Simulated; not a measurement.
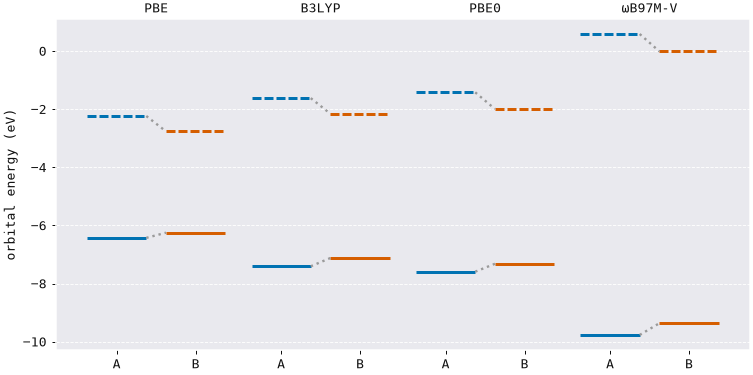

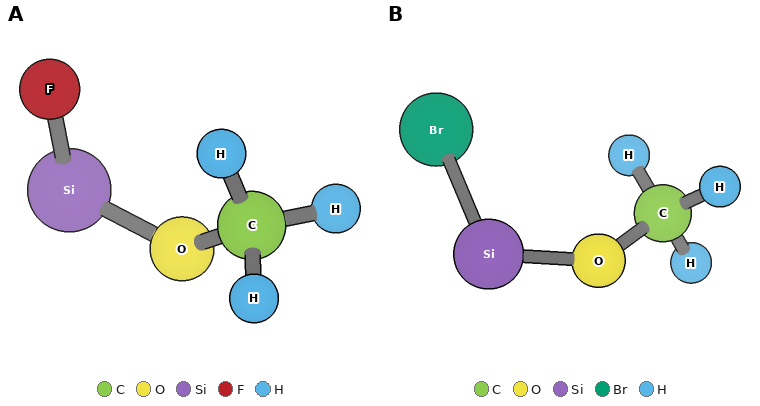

One change: A, CH₃FOSi (SMILES CO[Si]F), becomes B, CH₃BrOSi (SMILES CO[Si]Br). F on Si is replaced by Br. HOMO (solid) and LUMO (dashed) computed in def2-TZVPP at PBE0-D4/def2-TZVP geometries, both minima by their frequencies, gas phase. Empty levels above zero depend strongly on the basis.

Question: What does the change do to HOMO and LUMO?

Answer: PBE: the HOMO rises by 0.18 eV, the LUMO falls by 0.53 eV, and the separation goes from 4.19 to 3.49 eV. B3LYP: the HOMO rises by 0.29 eV, the LUMO falls by 0.54 eV, and the separation goes from 5.79 to 4.96 eV. PBE0: the HOMO rises by 0.27 eV, the LUMO falls by 0.57 eV, and the separation goes from 6.17 to 5.32 eV. ωB97M-V: the HOMO rises by 0.40 eV, the LUMO falls by 0.60 eV, and the separation goes from 10.35 to 9.35 eV.

Question: Do the functionals agree on the effect?

Answer: They agree on the direction for both levels; the HOMO shift lies between 0.18 and 0.40 eV and the LUMO shift between −0.60 and −0.53 eV, while the separations themselves differ by up to 6.2 eV between functionals.

Caveats: one conformer of each flexible molecule.
